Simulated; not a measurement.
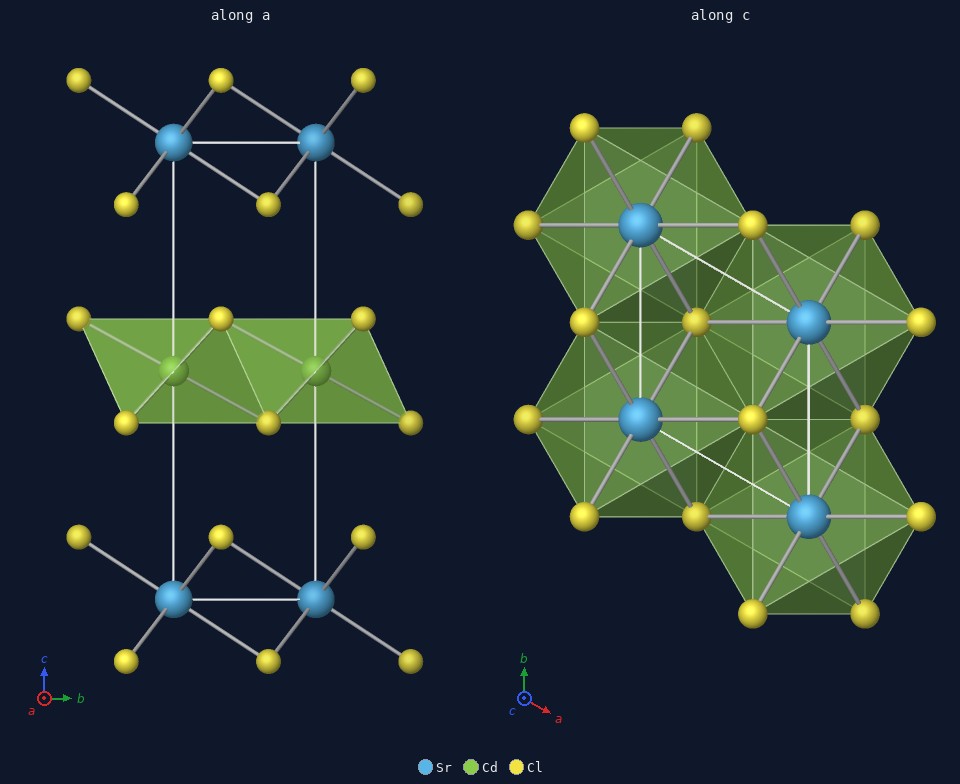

Drawn in the polyhedral manner and seen along the a axis and along the c axis. The parallelepiped is the conventional unit cell. Some atoms of the next cells are drawn as well.

SrCdCl₄, space group P-3m1 (No. 164), a = 4.12 Å, b = 4.12 Å, c = 11.45 Å, α = 90.00°, β = 90.00°, γ = 120.00°.

The numbers come from DFT PBE+D3(BJ), scalar-relativistic, plane waves, PAW, using plane-wave cutoff 420 eV, k-point mesh 6×6×2, Gaussian smearing of 0.02 eV, no spin polarisation.

Question: What does the calculation say: metal or gapped?

Answer: An insulator at this level, with a gap of 3.39 eV, direct.

It derives from a structure type filled with these elements by a generator (whether the compound takes this form wasn't checked). Earlier steps of the study, as a rule a relaxation of our own, may have changed the cell and positions, so they can lie some per cent off the listed ones. The program was used for an electronic-structure calculation on it.

Time and hardware: the run behind this (6 atoms in its input, 3 SCF iterations) took 30 s of wall time on one thread of Intel Xeon at 2.5 GHz (Skylake/Cascade Lake), with a peak memory of 0.42 GiB. The host was shared, so the time is rough. The program was a development build.
